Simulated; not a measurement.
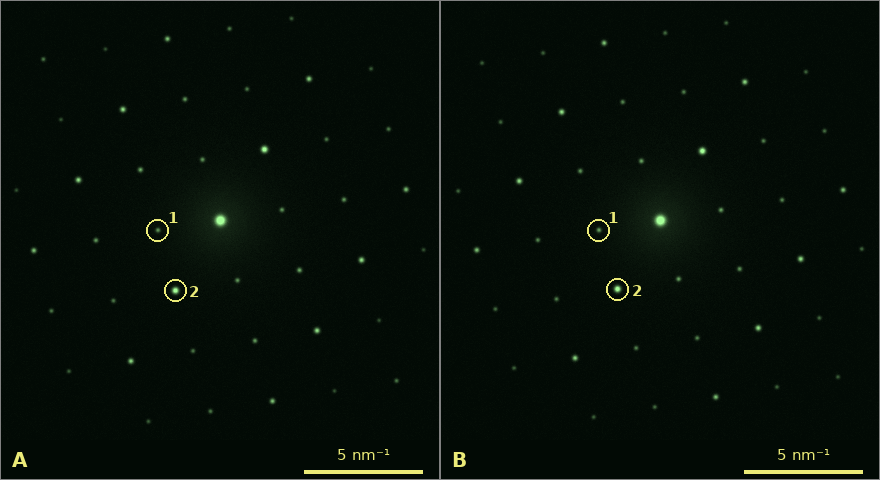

Kinematic electron diffraction patterns (300 kV, B = 0.5 Å², same scale) along [100] of the run's own cell, for the start and the end of one relaxation of K2Ir with DFT r2SCAN, scalar-relativistic, plane waves, PAW. k mesh 16×16×16. The start is a generated model structure, and the relaxation ends in the nearest stationary point of its symmetry, not necessarily the ground state. Spot 1 is 0 -1 0 and spot 2 is 0 0 -1 in both.

Start structure:

```yaml
crystal:
  lattice:
    - [-2.04263, 2.04263, 5.01082]
    - [2.04263, -2.04263, 5.01082]
    - [2.04263, 2.04263, -5.01082]
  atoms:
    - { symbol: K, position: [0.66500, 0.66500, 0.00000] }
    - { symbol: K, position: [0.33500, 0.33500, 0.00000] }
    - { symbol: Ir, position: [0.00000, 0.00000, 0.00000] }
```

Q: Which pattern belongs to the start structure, and which to the relaxed one?

A: B is the start: its cell gives d(1) = 3.783 Å, d(2) = 2.889 Å and an angle of 49.1°. A is the relaxed structure, with d(1) = 3.724 Å (-1.6 %), d(2) = 2.806 Å (-2.9 %) and 48.4°.

Q: Summarise the relaxation behind the change.

A: The volume changed by +1.5 % to 28.30 Å³ an atom; with the mean shift removed, the atoms moved by up to 0.16 Å relative to the cell; the space group stayed I4/mmm (No. 139); the free energy fell by 18 meV an atom. Relaxed cell: a = 6.078 Å, b = 6.078 Å, c = 6.078 Å, α = 141.90°, β = 141.90°, γ = 54.98°.

Timing: the r2SCAN cell relaxation behind this (3 atoms in its input) needed 11 min of wall time on one thread of Arm Neoverse V1, with a peak memory of 1 GiB. The command was `dft run input.yaml --threads 1 --pin off --max-ram 2560MiB --backend cpu --events-out ev --progress --plain --runs-dir out`. The host was shared with other jobs. The program was a development build.
